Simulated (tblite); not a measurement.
## Geometry relaxation, with input and output: C3H10Al (charge −1) (part 1 of 2)

- system: C3H10Al, charge −1, SMILES [CH3][AlH-]([CH3])[CH3]
- method: GFN2-xTB geometry optimisation, gas phase (tblite 0.8.0)

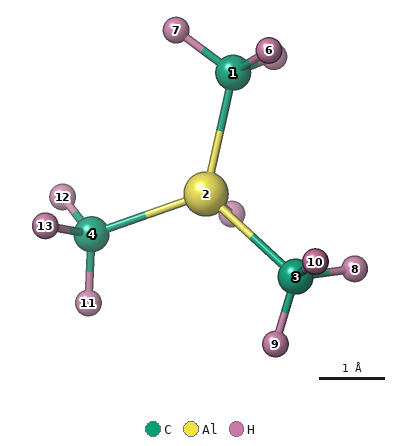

**Figure 1.** The starting structure (ball-and-stick view, seen at a tilt; atoms are numbered from 1 in the order of the input). Sticks mark near contacts.

## The input
```
{"job": {"kind": "relax", "xc": "GFN2-xTB", "basis": "xTB"}, "charge": -1, "multiplicity": 1}
C     -1.359900     1.361100     0.209300
Al    -0.006700    -0.013500     0.052300
C      1.904900     0.497600     0.249200
C     -0.512900    -1.878800    -0.238500
H     -1.402300     1.971900    -0.696900
H     -1.185300     2.071800     1.029200
H     -2.391000     0.968400     0.344900
H      2.162600     1.293800    -0.485500
H      2.603200    -0.336500     0.113600
H      2.072500     0.948700     1.243100
H      0.299300    -2.515500    -0.631600
H     -1.387800    -1.994200    -0.891000
H     -0.824600    -2.354200     0.756000
H      0.170500     0.058700    -1.530000
```

The first line tells a small driver script what to run in tblite; the rest is the geometry in Å.

Run on 1 CPU thread, shared host.

Launch command:
```bash
OMP_NUM_THREADS=1 python <driver script> task.json out
```

## What the program printed
```
step      E/eV     max force
  0    -345.94726    2.885
  1    -346.22243    2.299
  2    -346.55834    2.180
  3    -346.72682    1.509
  4    -346.90822    1.068
  5    -346.95993    0.643
  6    -346.99103    0.460
  7    -347.00507    0.240
  8    -347.01056    0.192
  9    -347.01398    0.192
 10    -347.01983    0.245
 11    -347.02714    0.297
 12    -347.03589    0.295
 13    -347.04531    0.293
 14    -347.05678    0.273
 15    -347.06970    0.298
 16    -347.08080    0.276
 17    -347.08763    0.232
 18    -347.09283    0.153
 19    -347.09624    0.146
 20    -347.09964    0.180
 21    -347.10506    0.288
 22    -347.11278    0.362
 23    -347.12081    0.317
 24    -347.12657    0.190
 25    -347.12951    0.133
 26    -347.13091    0.084
 27    -347.13180    0.068
 28    -347.13218    0.064
 29    -347.13237    0.043
 30    -347.13255    0.033
 31    -347.13271    0.028
 32    -347.13287    0.027
 33    -347.13305    0.030
 34    -347.13321    0.032
 35    -347.13336    0.027
 36    -347.13346    0.022
 37    -347.13352    0.018
 38    -347.13356    0.013
 39    -347.13359    0.014
 40    -347.13363    0.018
 41    -347.13368    0.021
 42    -347.13374    0.022
 43    -347.13381    0.021
 44    -347.13391    0.025
 45    -347.13405    0.032
 46    -347.13423    0.040
 47    -347.13437    0.033
 48    -347.13445    0.017
 49    -347.13447    0.013
 50    -347.13450    0.012
 51    -347.13454    0.018
 52    -347.13458    0.020
 53    -347.13464    0.024
 54    -347.13473    0.030
 55    -347.13486    0.032
 56    -347.13506    0.052
 57    -347.13534    0.068
 58    -347.13561    0.060
 59    -347.13580    0.028
 60    -347.13588    0.019
 61    -347.13591    0.014
 62    -347.13594    0.018
 63    -347.13597    0.017
 64    -347.13602    0.019
 65    -347.13611    0.027
 66    -347.13622    0.029
 67    -347.13633    0.026
 68    -347.13639    0.023
 69    -347.13643    0.020
 70    -347.13647    0.016
 71    -347.13652    0.017
 72    -347.13656    0.022
 73    -347.13661    0.021
 74    -347.13672    0.033
 75    -347.13696    0.051
 76    -347.13743    0.069
 77    -347.13810    0.092
 78    -347.13677    0.231
 79    -347.13898    0.050
 80    -347.13921    0.030
 81    -347.13944    0.050
 82    -347.13956    0.052
 83    -347.13983    0.028
 84    -347.13994    0.031
 85    -347.14017    0.038
 86    -347.14039    0.040
 87    -347.14070    0.050
 88    -347.14090    0.063
 89    -347.14097    0.079
 90    -347.14116    0.026
 91    -347.14120    0.012
 92    -347.14122    0.014
 93    -347.14124    0.016
 94    -347.14129    0.021
 95    -347.14136    0.024
 96    -347.14142    0.015
 97    -347.14145    0.011
 98    -347.14147    0.010
 99    -347.14148    0.010
100    -347.14149    0.006
```

## Trajectory as extended XYZ (Å, eV, eV/Å), 35 of the 101 frames kept, from step=0 to step=100
```
14
Properties=species:S:1:pos:R:3:forces:R:3 step=0 energy=-345.94726
C    -1.3599    1.3611    0.2093   -1.3190   0.7720   1.0140
Al   -0.0067   -0.0135    0.0523    0.9850  -0.0590  -2.7110
C     1.9049    0.4976    0.2492    0.2890   0.5730   0.9250
C    -0.5129   -1.8788   -0.2385   -0.5990  -1.5920   1.9260
H    -1.4023    1.9719   -0.6969    0.1940  -0.2060  -0.0200
H    -1.1853    2.0718    1.0292   -0.2760   0.2070   0.1400
H    -2.3910    0.9684    0.3449    0.2390   0.2480   0.0540
H     2.1626    1.2938   -0.4855   -0.2200  -0.5810   0.3760
H     2.6032   -0.3365    0.1136    0.0590   0.2550   0.0920
H     2.0725    0.9487    1.2431    0.6500  -0.0300   0.0590
H     0.2993   -2.5155   -0.6316   -0.3310   0.2410   0.1020
H    -1.3878   -1.9942   -0.8910    0.2390   0.0650   0.0620
H    -0.8246   -2.3542    0.7560    0.1130  -0.2510  -0.7760
H     0.1705    0.0587   -1.5300   -0.0230   0.3580  -1.2420
14
Properties=species:S:1:pos:R:3:forces:R:3 step=3 energy=-346.72682
C    -1.4098    1.3968    0.2601    0.8590  -0.4790  -0.3530
Al    0.0413   -0.0102   -0.1564   -0.4940   0.1510   0.0350
C     1.9217    0.5197    0.3088   -0.2700  -0.3640  -0.0460
C    -0.5411   -1.9507   -0.1520    0.2700   0.9460  -0.5410
H    -1.3910    1.9555   -0.6896   -0.1140   0.0620   0.2070
H    -1.2116    2.1042    1.0565   -0.2410   0.2990   0.2600
H    -2.4031    0.9831    0.3565   -0.4570   0.0680   0.1930
H     2.1500    1.2587   -0.4599    0.1190   0.2100   0.0040
H     2.6091   -0.3126    0.1254    0.1700   0.0460   0.1830
H     2.1350    0.9574    1.2706    0.4430   0.2040   0.4600
H     0.2740   -2.5042   -0.6178    0.0810  -0.3150   0.1130
H    -1.3655   -1.9914   -0.8749   -0.0810  -0.1230   0.1820
H    -0.8372   -2.4157    0.7531   -0.3690  -0.8970   0.7950
H     0.1707    0.0888   -1.6560    0.0850   0.1930  -1.4940
14
Properties=species:S:1:pos:R:3:forces:R:3 step=6 energy=-346.99103
C    -1.3888    1.3823    0.2732   -0.1220   0.0480  -0.0050
Al    0.0323    0.0058   -0.2574   -0.0130   0.0490   0.1650
C     1.9124    0.5138    0.3426    0.0610   0.0450  -0.0490
C    -0.5399   -1.9375   -0.1216   -0.0580  -0.1940   0.1480
H    -1.3968    1.9573   -0.6688   -0.0930   0.1130   0.0990
H    -1.2475    2.1302    1.0762   -0.0090  -0.2360  -0.1830
H    -2.4236    1.0050    0.3776    0.2320   0.0740   0.0390
H     2.1531    1.2561   -0.4375    0.0590   0.0910   0.1560
H     2.6277   -0.2986    0.1508    0.0050  -0.0240   0.1350
H     2.1998    0.9699    1.3054   -0.0730  -0.1070  -0.1810
H     0.2637   -2.5236   -0.5954   -0.0230  -0.0680   0.1660
H    -1.3648   -2.0022   -0.8491   -0.0800  -0.0740   0.1550
H    -0.8624   -2.5020    0.7812    0.1340   0.2160  -0.3830
H     0.1773    0.1230   -1.8530   -0.0210   0.0680  -0.2620
14
Properties=species:S:1:pos:R:3:forces:R:3 step=9 energy=-347.01398
C    -1.3892    1.3812    0.2686    0.0120   0.0170  -0.0770
Al    0.0291    0.0099   -0.2553    0.0740  -0.0330  -0.1740
C     1.9142    0.5136    0.3398    0.0080  -0.0130  -0.0370
C    -0.5398   -1.9405   -0.1188    0.0260   0.0480  -0.0940
H    -1.4070    1.9697   -0.6597   -0.0790   0.1200  -0.0420
H    -1.2499    2.1165    1.0685    0.1020  -0.0210   0.0860
H    -2.4133    1.0102    0.3841   -0.0640  -0.0870   0.0170
H     2.1608    1.2663   -0.4235    0.0850   0.0610   0.0230
H     2.6309   -0.3001    0.1650    0.0040  -0.0280   0.0230
H     2.2000    0.9636    1.2985   -0.0870  -0.0230   0.0470
H     0.2622   -2.5337   -0.5790    0.0270  -0.0560   0.0250
H    -1.3730   -2.0108   -0.8331   -0.0540  -0.0500   0.0190
H    -0.8580   -2.4997    0.7660   -0.0070   0.0220   0.1300
H     0.1756    0.1331   -1.8968   -0.0470   0.0430   0.0520
14
Properties=species:S:1:pos:R:3:forces:R:3 step=12 energy=-347.03589
C    -1.3942    1.3891    0.2444    0.1650  -0.1260  -0.0020
Al    0.0453    0.0079   -0.2964   -0.2330   0.1560  -0.0920
C     1.9210    0.5132    0.3259   -0.0390  -0.0030   0.0370
C    -0.5373   -1.9430   -0.1305    0.0140   0.0450   0.0730
H    -1.4427    2.0175   -0.6583   -0.1190   0.0280   0.0600
H    -1.2224    2.0865    1.0763    0.0500  -0.0550  -0.0170
H    -2.4089    0.9938    0.3942    0.0430   0.0200  -0.0590
H     2.1949    1.2932   -0.3995    0.1320  -0.0840  -0.0600
H     2.6351   -0.3094    0.1867    0.0540   0.0520  -0.1080
H     2.1697    0.9466    1.2994   -0.1140  -0.0020   0.1790
H     0.2663   -2.5600   -0.5541   -0.0530  -0.0460  -0.1530
H    -1.3962   -2.0354   -0.8102    0.0900  -0.0600  -0.1250
H    -0.8482   -2.4765    0.7718    0.0000   0.0750   0.2650
H     0.1601    0.1557   -1.9255    0.0110   0.0010   0.0040
14
Properties=species:S:1:pos:R:3:forces:R:3 step=15 energy=-347.06970
C    -1.3847    1.3893    0.2084   -0.1440   0.1180   0.0520
Al    0.0394    0.0250   -0.3710    0.0080  -0.0250   0.1550
C     1.9257    0.5147    0.3117   -0.0370   0.0520   0.0510
C    -0.5330   -1.9449   -0.1361   -0.0470  -0.1060   0.1330
H    -1.5139    2.0893   -0.6423    0.0020  -0.1600   0.2340
H    -1.1710    2.0302    1.0827    0.0070  -0.1080  -0.1520
H    -2.3913    0.9720    0.3979    0.1890   0.0680  -0.0730
H     2.2669    1.3155   -0.3708    0.0330  -0.1980   0.0830
H     2.6474   -0.3120    0.2008   -0.0510   0.1480  -0.0590
H     2.1014    0.9179    1.3242   -0.1270  -0.0900  -0.1050
H     0.2592   -2.6023   -0.5407   -0.1990   0.1050  -0.0270
H    -1.4114   -2.0820   -0.7944    0.2180  -0.0330   0.0210
H    -0.8304   -2.4223    0.8184    0.1120   0.2480  -0.1210
H     0.1383    0.1890   -1.9644    0.0370  -0.0170  -0.1930
14
Properties=species:S:1:pos:R:3:forces:R:3 step=18 energy=-347.09283
C    -1.3830    1.3926    0.1881    0.0110  -0.0200   0.0520
Al    0.0345    0.0335   -0.4039    0.1180  -0.0700  -0.0670
C     1.9211    0.5163    0.3044   -0.0510  -0.0330  -0.0270
C    -0.5305   -1.9445   -0.1334    0.0350   0.1180  -0.0660
H    -1.5614    2.1254   -0.6120    0.0700  -0.0220   0.0040
H    -1.1353    1.9858    1.0769    0.0300   0.0470   0.0490
H    -2.3683    0.9611    0.3954   -0.0930  -0.0800   0.0290
H     2.3180    1.3141   -0.3442   -0.0740  -0.0140   0.0530
H     2.6505   -0.3013    0.2054   -0.0600  -0.0300   0.0150
H     2.0432    0.8909    1.3328   -0.0720  -0.0280  -0.0620
H     0.2382   -2.6223   -0.5338    0.0360   0.0440   0.0420
H    -1.4036   -2.1164   -0.7818   -0.0190   0.0360   0.0350
H    -0.8093   -2.3644    0.8443    0.0360   0.1030   0.0000
H     0.1284    0.2086   -2.0139    0.0330  -0.0520  -0.0580
14
Properties=species:S:1:pos:R:3:forces:R:3 step=21 energy=-347.10506
C    -1.3833    1.3914    0.1794    0.0960  -0.1470   0.0320
Al    0.0508    0.0308   -0.4459   -0.1910   0.1660  -0.1370
C     1.9116    0.5108    0.2913   -0.0030  -0.0560  -0.0080
C    -0.5231   -1.9285   -0.1432    0.0240   0.0120  -0.0120
H    -1.5874    2.1534   -0.5879    0.0710  -0.0800   0.0220
H    -1.1014    1.9550    1.0802   -0.0540  -0.0010   0.0110
H    -2.3617    0.9389    0.4005    0.0530   0.0290   0.0260
H     2.3457    1.3182   -0.3126   -0.0650   0.0750  -0.0570
H     2.6428   -0.3034    0.2159    0.0070  -0.1220   0.0010
H     1.9823    0.8635    1.3276   -0.0670   0.0090   0.0800
H     0.2325   -2.6329   -0.5159    0.1100   0.0120  -0.0020
H    -1.4072   -2.1370   -0.7618   -0.0590   0.0780  -0.0080
H    -0.7844   -2.2968    0.8587    0.0170   0.0930   0.0490
H     0.1253    0.2160   -2.0621    0.0610  -0.0690   0.0040
14
Properties=species:S:1:pos:R:3:forces:R:3 step=24 energy=-347.12657
C    -1.3699    1.3644    0.1885   -0.0020   0.0640  -0.0420
Al    0.0530    0.0446   -0.5214   -0.1390   0.0740  -0.0080
C     1.8871    0.4913    0.2733    0.0370   0.0480   0.0150
C    -0.5061   -1.8910   -0.1609   -0.0370  -0.1210   0.0480
H    -1.5900    2.1552   -0.5453    0.0220  -0.0830  -0.0720
H    -1.0668    1.9214    1.0892   -0.0770  -0.1470   0.0320
H    -2.3497    0.9083    0.4122    0.1680   0.0710   0.0530
H     2.3532    1.3208   -0.2758   -0.0090   0.0300  -0.0530
H     2.6203   -0.3250    0.2249   -0.0180  -0.0260   0.0210
H     1.8778    0.8230    1.3211   -0.0120  -0.0540   0.0250
H     0.2416   -2.6263   -0.4927    0.0260   0.0400   0.0160
H    -1.4112   -2.1400   -0.7355   -0.0010   0.0360   0.0330
H    -0.7396   -2.1669    0.8804    0.0190   0.0540  -0.0720
H     0.1427    0.1995   -2.1337    0.0210   0.0160   0.0050
14
Properties=species:S:1:pos:R:3:forces:R:3 step=26 energy=-347.13091
C    -1.3657    1.3621    0.1867   -0.0050   0.0700  -0.0100
Al    0.0448    0.0511   -0.5324    0.0450  -0.0490   0.0110
C     1.8850    0.4902    0.2701   -0.0180   0.0340   0.0020
C    -0.5044   -1.8892   -0.1634   -0.0080   0.0160  -0.0040
H    -1.5896    2.1523   -0.5436    0.0080  -0.0180  -0.0760
H    -1.0651    1.9077    1.0927   -0.0140  -0.0720   0.0400
H    -2.3394    0.9066    0.4173    0.0380  -0.0030   0.0290
H     2.3542    1.3243   -0.2733   -0.0070  -0.0310   0.0080
H     2.6159   -0.3308    0.2277   -0.0470   0.0410   0.0040
H     1.8601    0.8137    1.3216    0.0160  -0.0410  -0.0240
H     0.2459   -2.6241   -0.4880   -0.0050   0.0280   0.0100
H    -1.4136   -2.1387   -0.7296    0.0000  -0.0130   0.0220
H    -0.7318   -2.1436    0.8815    0.0000   0.0030  -0.0050
H     0.1463    0.1977   -2.1430   -0.0040   0.0360  -0.0050
14
Properties=species:S:1:pos:R:3:forces:R:3 step=29 energy=-347.13237
C    -1.3632    1.3648    0.1814    0.0270  -0.0330  -0.0060
Al    0.0470    0.0513   -0.5467    0.0000   0.0160  -0.0040
C     1.8808    0.4910    0.2657   -0.0190   0.0010   0.0070
C    -0.5031   -1.8847   -0.1664   -0.0100   0.0090   0.0180
H    -1.5964    2.1579   -0.5437    0.0160  -0.0140   0.0120
H    -1.0572    1.8882    1.0980    0.0090   0.0140  -0.0110
H    -2.3295    0.9009    0.4226   -0.0060  -0.0140  -0.0210
H     2.3621    1.3257   -0.2643   -0.0110  -0.0080   0.0160
H     2.6091   -0.3309    0.2318   -0.0150  -0.0030  -0.0210
H     1.8401    0.8004    1.3200    0.0120   0.0060  -0.0050
H     0.2461   -2.6246   -0.4808   -0.0030   0.0170   0.0020
H    -1.4163   -2.1453   -0.7203    0.0010  -0.0120   0.0140
H    -0.7231   -2.1187    0.8851    0.0000  -0.0040  -0.0080
H     0.1461    0.2033   -2.1580   -0.0010   0.0260   0.0080
14
Properties=species:S:1:pos:R:3:forces:R:3 step=32 energy=-347.13287
C    -1.3610    1.3615    0.1842   -0.0110   0.0080   0.0000
Al    0.0472    0.0512   -0.5424   -0.0110  -0.0010   0.0030
C     1.8779    0.4906    0.2676    0.0080   0.0010   0.0010
C    -0.5042   -1.8830   -0.1646   -0.0040  -0.0030  -0.0030
H    -1.5887    2.1505   -0.5468    0.0110  -0.0070  -0.0020
H    -1.0608    1.8937    1.0982    0.0050  -0.0100  -0.0120
H    -2.3310    0.9013    0.4204    0.0140  -0.0090  -0.0130
H     2.3555    1.3232   -0.2670    0.0010   0.0200  -0.0080
H     2.6061   -0.3305    0.2276   -0.0070  -0.0170  -0.0110
H     1.8476    0.8036    1.3203    0.0020  -0.0010   0.0200
H     0.2468   -2.6190   -0.4830    0.0060   0.0060   0.0020
H    -1.4152   -2.1429   -0.7216   -0.0130  -0.0120   0.0050
H    -0.7254   -2.1247    0.8840   -0.0010  -0.0020   0.0160
H     0.1479    0.2039   -2.1526   -0.0010   0.0270  -0.0010
14
Properties=species:S:1:pos:R:3:forces:R:3 step=35 energy=-347.13336
C    -1.3582    1.3598    0.1823   -0.0160   0.0090   0.0040
Al    0.0461    0.0522   -0.5434    0.0010  -0.0030   0.0090
C     1.8753    0.4921    0.2687    0.0240   0.0100   0.0060
C    -0.5068   -1.8818   -0.1627   -0.0100  -0.0200   0.0040
H    -1.5846    2.1474   -0.5507    0.0060   0.0030   0.0160
H    -1.0592    1.8895    1.0977    0.0020   0.0080  -0.0170
H    -2.3266    0.8974    0.4168   -0.0120  -0.0080  -0.0120
H     2.3545    1.3249   -0.2662   -0.0110  -0.0010   0.0120
H     2.6001   -0.3321    0.2227   -0.0010  -0.0090  -0.0040
H     1.8499    0.8018    1.3235    0.0030  -0.0100  -0.0150
H     0.2476   -2.6144   -0.4818    0.0020   0.0020   0.0050
H    -1.4178   -2.1479   -0.7176    0.0000  -0.0030   0.0070
H    -0.7254   -2.1248    0.8871    0.0100   0.0110  -0.0090
H     0.1476    0.2152   -2.1523    0.0020   0.0110  -0.0040
14
Properties=species:S:1:pos:R:3:forces:R:3 step=38 energy=-347.13356
C    -1.3586    1.3591    0.1806    0.0020  -0.0040  -0.0030
Al    0.0465    0.0528   -0.5471   -0.0030   0.0050  -0.0050
C     1.8759    0.4922    0.2679   -0.0070  -0.0080  -0.0030
C    -0.5075   -1.8817   -0.1631    0.0030   0.0010   0.0010
H    -1.5859    2.1501   -0.5476   -0.0040   0.0020   0.0000
H    -1.0552    1.8860    1.0958   -0.0110   0.0020   0.0010
H    -2.3257    0.8935    0.4148   -0.0060   0.0090  -0.0030
H     2.3566    1.3269   -0.2618    0.0000  -0.0050   0.0070
H     2.5980   -0.3344    0.2219    0.0060   0.0050  -0.0050
H     1.8450    0.7977    1.3234    0.0090  -0.0090  -0.0030
H     0.2478   -2.6146   -0.4789    0.0000  -0.0030   0.0010
H    -1.4197   -2.1523   -0.7135    0.0010  -0.0030   0.0060
H    -0.7220   -2.1172    0.8890    0.0050   0.0070  -0.0030
H     0.1472    0.2210   -2.1574    0.0030   0.0030   0.0100
14
Properties=species:S:1:pos:R:3:forces:R:3 step=41 energy=-347.13368
C    -1.3586    1.3579    0.1792   -0.0100   0.0120   0.0020
Al    0.0463    0.0539   -0.5512   -0.0040  -0.0060   0.0000
C     1.8746    0.4904    0.2664    0.0010  -0.0080  -0.0010
C    -0.5069   -1.8807   -0.1639    0.0110   0.0140  -0.0110
H    -1.5873    2.1521   -0.5450   -0.0020   0.0000  -0.0120
H    -1.0545    1.8833    1.0951   -0.0110  -0.0070   0.0080
H    -2.3260    0.8923    0.4128    0.0010   0.0080   0.0000
H     2.3577    1.3270   -0.2570    0.0020   0.0070  -0.0100
H     2.5974   -0.3352    0.2202    0.0080  -0.0060  -0.0090
H     1.8417    0.7922    1.3223    0.0010  -0.0070   0.0200
H     0.2481   -2.6150   -0.4765    0.0020  -0.0050   0.0000
H    -1.4206   -2.1559   -0.7090   -0.0030  -0.0040   0.0020
H    -0.7176   -2.1080    0.8901    0.0010  -0.0010   0.0150
H     0.1482    0.2250   -2.1593    0.0030   0.0030  -0.0020
14
Properties=species:S:1:pos:R:3:forces:R:3 step=44 energy=-347.13391
C    -1.3605    1.3588    0.1768   -0.0070   0.0000   0.0030
Al    0.0447    0.0551   -0.5533    0.0130   0.0010   0.0210
C     1.8743    0.4875    0.2659    0.0160   0.0040   0.0100
C    -0.5061   -1.8801   -0.1644   -0.0030  -0.0050   0.0090
H    -1.5880    2.1537   -0.5466    0.0030   0.0100  -0.0130
H    -1.0594    1.8809    1.0950    0.0000   0.0080   0.0130
H    -2.3282    0.8940    0.4079   -0.0190  -0.0090  -0.0010
H     2.3572    1.3276   -0.2531   -0.0090   0.0020  -0.0120
H     2.5987   -0.3367    0.2135   -0.0010  -0.0100  -0.0120
H     1.8458    0.7835    1.3240   -0.0070  -0.0110   0.0100
H     0.2491   -2.6158   -0.4741   -0.0010   0.0020  -0.0050
H    -1.4223   -2.1621   -0.7022    0.0050   0.0030  -0.0070
H    -0.7127   -2.1019    0.8922    0.0090   0.0070   0.0060
H     0.1499    0.2347   -2.1573    0.0010  -0.0030  -0.0220
14
Properties=species:S:1:pos:R:3:forces:R:3 step=47 energy=-347.13437
C    -1.3674    1.3608    0.1767    0.0060  -0.0150  -0.0050
Al    0.0432    0.0567   -0.5484    0.0130   0.0170   0.0110
C     1.8768    0.4808    0.2685   -0.0020   0.0070   0.0000
C    -0.5043   -1.8793   -0.1637   -0.0120  -0.0180   0.0250
H    -1.5829    2.1527   -0.5540    0.0040   0.0120   0.0030
H    -1.0763    1.8849    1.0973   -0.0010   0.0090   0.0000
H    -2.3397    0.8998    0.3968   -0.0100  -0.0090  -0.0030
H     2.3481    1.3270   -0.2517   -0.0030  -0.0010   0.0070
H     2.6024   -0.3413    0.1953   -0.0120   0.0060   0.0020
H     1.8611    0.7669    1.3301    0.0050  -0.0180  -0.0130
H     0.2517   -2.6144   -0.4729    0.0020   0.0050  -0.0060
H    -1.4230   -2.1693   -0.6929    0.0040   0.0090  -0.0110
H    -0.7032   -2.0953    0.8961    0.0100   0.0060  -0.0020
H     0.1561    0.2493   -2.1529   -0.0050  -0.0110  -0.0060
```

Run time: the GFN2-xTB geometry optimisation behind this (14 atoms in its input) took 0.71 s of wall time on one thread of Arm Neoverse V1. The machine was shared with other jobs.
